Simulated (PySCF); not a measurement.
**Run report: C₅H₁₁BF₂Si, NMR shielding calculation**

The run: NMR shielding calculation of C₅H₁₁BF₂Si. Method and program: GIAO PBE0/pcSseg-1 NMR shielding, non-relativistic, gas phase (PySCF 2.14.0).

The geometry comes from this level: GFN2-xTB. It belongs to a series of runs on one base structure; here: constitutional isomer. Figures and captions count atoms from 1; the log counts them from 0 in places.

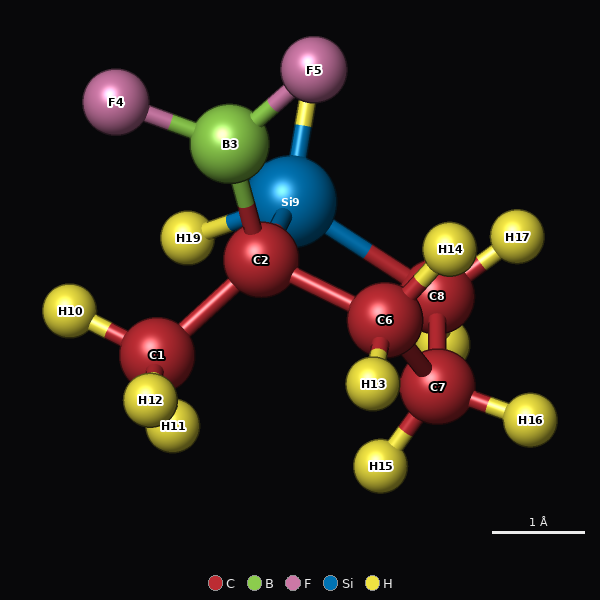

*The input geometry (ball-and-stick view, seen at a tilt; atoms are numbered from 1 in the order of the input).*

Bond lengths as drawn: B–C 1.55 Å, B–F 1.33 Å, C–C 1.53 to 1.54 Å, C–H 1.09 Å, C–Si 1.91 to 1.95 Å and H–Si 1.46 to 1.47 Å.

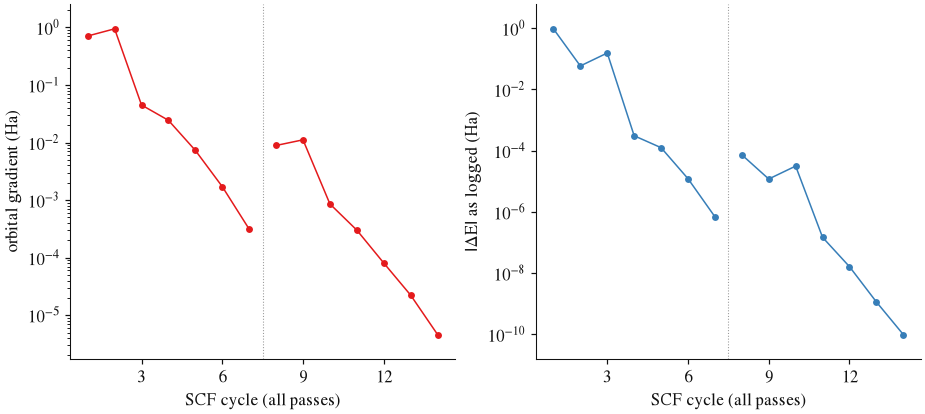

*Convergence of the self-consistent field: orbital gradient and size of the energy change against the SCF cycle. The dotted line marks the change from a coarse to the final integration grid.*

The first 7 cycles use a coarse grid, the final grid takes over at cycle 8, and the field converges after 14 cycles in all.

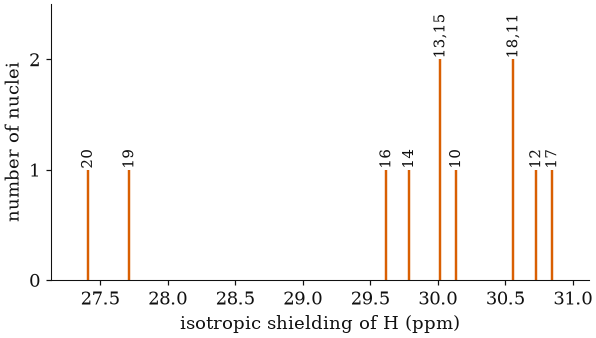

*Isotropic shieldings of the hydrogen nuclei in this fixed geometry, labelled by atom number; shielding grows to the right, so chemical shift grows to the left.*

The least shielded is H20 (27.4 ppm), the most shielded H17 (30.8 ppm).

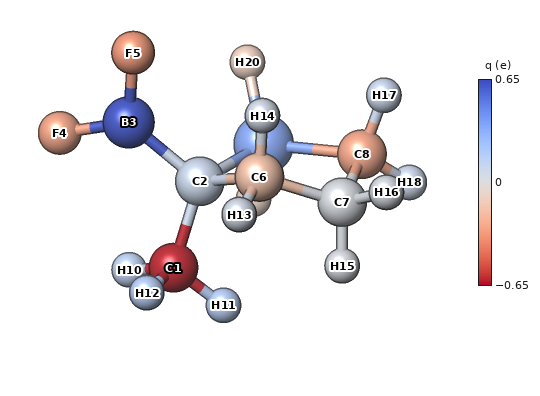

*ESP-fitted charges, as the colour of each atom (ball-and-stick view, seen at a tilt; atoms are numbered from 1 in the order of the input).*

By element: C −0.61 to +0.08, B +0.62, F −0.32 to −0.30, Si +0.37 and H −0.11 to +0.17 e.

These pictures come from the run below.

**Input**
```
{"job": {"kind": "nmr", "xc": "PBE0", "basis": "pcSseg-1"}, "charge": 0, "multiplicity": 1}
C      1.529510    -1.078800     0.381068
C      0.740413     0.051445    -0.295964
B      1.639671     1.002434    -1.132290
F      2.911466     1.243737    -0.844526
F      1.182505     1.757130    -2.122868
C     -0.475795    -0.507857    -1.059865
C     -1.605943    -0.817029    -0.081217
C     -1.828651     0.424929     0.786264
Si    -0.093902     1.160170     1.068831
H      2.413371    -0.680959     0.873757
H      0.927983    -1.600443     1.122532
H      1.856505    -1.805694    -0.361849
H     -0.191414    -1.400772    -1.620913
H     -0.823796     0.239200    -1.776552
H     -1.324578    -1.660934     0.550253
H     -2.514553    -1.095483    -0.618211
H     -2.452591     1.138672     0.247131
H     -2.359482     0.176392     1.702592
H      0.506763     0.864420     2.372503
H     -0.042633     2.600122     0.806288
```

The first line tells a small driver script what to run in PySCF; the rest is the geometry in Å.

Run as:
```bash
OMP_NUM_THREADS=1 python <driver script> task.json out
```

**The program's output**
```
coarse grid: 17136 points
cycle   1  E = -710.5279215202  dE =  9.529e-01  |g| = 7.075e-01  |ddm| = 3.933e+00
cycle   2  E = -710.4695275546  dE =  5.839e-02  |g| = 9.426e-01  |ddm| = 1.050e+00
cycle   3  E = -710.6240185934  dE = -1.545e-01  |g| = 4.480e-02  |ddm| = 6.082e-01
cycle   4  E = -710.6243246727  dE = -3.061e-04  |g| = 2.429e-02  |ddm| = 6.388e-02
cycle   5  E = -710.6244494431  dE = -1.248e-04  |g| = 7.295e-03  |ddm| = 2.575e-02
cycle   6  E = -710.6244615772  dE = -1.213e-05  |g| = 1.715e-03  |ddm| = 8.722e-03
cycle   7  E = -710.6244622689  dE = -6.916e-07  |g| = 3.130e-04  |ddm| = 1.963e-03
final grid: 161480 points
cycle   8  E = -710.6861771895  dE = -7.305e-05  |g| = 8.884e-03  |ddm| = 3.248e-02
cycle   9  E = -710.6861653453  dE =  1.184e-05  |g| = 1.113e-02  |ddm| = 1.693e-02
cycle  10  E = -710.6861966241  dE = -3.128e-05  |g| = 8.571e-04  |ddm| = 1.012e-02
cycle  11  E = -710.6861967711  dE = -1.471e-07  |g| = 3.008e-04  |ddm| = 1.105e-03
cycle  12  E = -710.6861967874  dE = -1.622e-08  |g| = 8.083e-05  |ddm| = 2.388e-04
cycle  13  E = -710.6861967885  dE = -1.140e-09  |g| = 2.233e-05  |ddm| = 8.940e-05
cycle  14  E = -710.6861967886  dE = -9.823e-11  |g| = 4.623e-06  |ddm| = 2.230e-05
converged SCF energy = -710.6861967886

GIAO shielding tensors (ppm)
atom      isotropic    diamagn.    paramagn.     s11        s22        s33       span
  0 C      166.951     245.894     -78.943    143.855    168.786    188.211     44.356
  1 C      166.871     258.906     -92.034    150.371    168.325    181.918     31.546
  2 B       70.480     195.437    -124.956     34.623     78.696     98.122     63.499
  3 F      251.373     467.654    -216.281     79.097    294.951    380.072    300.975
  4 F      257.057     469.541    -212.484     92.972    297.168    381.030    288.058
  5 C      145.419     248.645    -103.226    120.640    153.751    161.866     41.226
  6 C      157.644     248.729     -91.084    130.051    169.567    173.315     43.264
  7 C      175.428     253.029     -77.601    155.772    171.752    198.760     42.988
  8 Si     358.734     881.389    -522.655    294.834    360.354    421.013    126.179
  9 H       30.136      30.284      -0.148     25.557     27.817     37.032     11.475
 10 H       30.560      30.977      -0.417     25.374     30.015     36.290     10.917
 11 H       30.729      30.261       0.468     26.011     27.522     38.652     12.641
 12 H       30.009      32.318      -2.309     24.981     28.360     36.686     11.705
 13 H       29.787      32.987      -3.200     24.192     29.318     35.851     11.660
 14 H       30.030      31.963      -1.933     25.517     28.405     36.170     10.653
 15 H       29.619      30.227      -0.608     23.866     27.344     37.647     13.781
 16 H       30.847      30.785       0.062     25.815     27.771     38.955     13.140
 17 H       30.559      29.781       0.778     25.614     27.170     38.894     13.279
 18 H       27.716      30.065      -2.349     23.979     25.768     33.401      9.422
 19 H       27.409      29.858      -2.449     23.684     25.571     32.973      9.289
```

**Key numbers**

```json
{"quantity": "outcome", "value": "converged"}
{"quantity": "total energy", "value": "−710.686197 hartree"}
{"quantity": "HOMO", "value": "−8.08 eV"}
{"quantity": "LUMO", "value": "0.26 eV"}
{"quantity": "dipole moment", "value": "2.45 D"}
{"quantity": "isotropic shielding, C", "value": "145.4 to 175.4 ppm"}
{"quantity": "isotropic shielding, B", "value": "70.5 ppm"}
{"quantity": "isotropic shielding, F", "value": "251.4 to 257.1 ppm"}
{"quantity": "isotropic shielding, Si", "value": "358.7 ppm"}
{"quantity": "isotropic shielding, H", "value": "27.4 to 30.8 ppm"}
{"quantity": "hardware", "value": "1 CPU thread, shared host"}
{"quantity": "wall time", "value": "45 s"}
{"quantity": "peak memory", "value": "0.99 GiB"}
```

Hardware: one thread of Arm Neoverse V1. The machine was shared with other jobs.
